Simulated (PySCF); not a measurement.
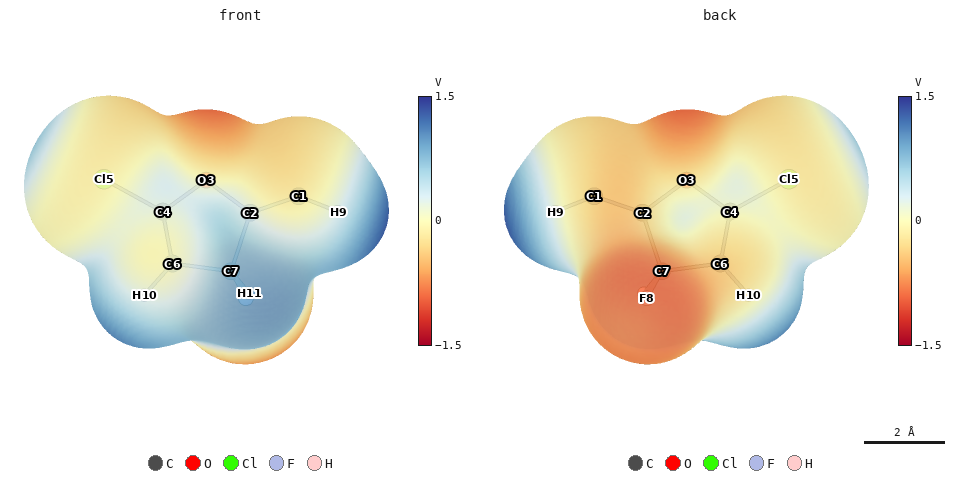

Figure. C₅H₃ClFO (SMILES [H]/[C]=C1/OC(Cl)=C[C@H]1F) (doublet). The electrostatic potential painted on the density surface at 0.001 e/bohr³, seen from the front and from behind; the colour scale runs from red (negative) to blue (positive).

Geometry: GFN2-xTB.

The calculation used PySCF 2.14.0, density-fitted response routines, UKS B3LYP, pcH-1 on C Cl F H O, non-relativistic, mean-field spin-orbit, GIAO.

```tsv
atom	x (Å)	y (Å)	z (Å)
C	-2.0505	-0.8089	0.5742
C	-0.8207	-0.5106	0.3219
O	0.2558	-1.3544	0.5335
C	1.3771	-0.7005	0.1447
Cl	2.8238	-1.5621	0.3340
C	1.1856	0.5396	-0.3064
C	-0.2819	0.8219	-0.2710
F	-0.8156	1.0439	-1.5224
H	-3.0176	-0.3815	0.5084
H	1.9203	1.2241	-0.6749
H	-0.5709	1.6912	0.3322
```

Question: Describe the electrostatic potential map.

Answer: The most negative region (about −0.9 V) lies over O3 and F8, the most positive (about +1.3 V) over H9. Cl5 shows a σ-hole: about +0.6 V at the tip opposite its bond, against about −0.2 V on its flanks.

The PySCF run behind this (11 atoms in its input) took 55 s of wall time on one thread of Arm Neoverse V2, with a peak memory of 0.86 GiB. The host was shared, so the time is rough.
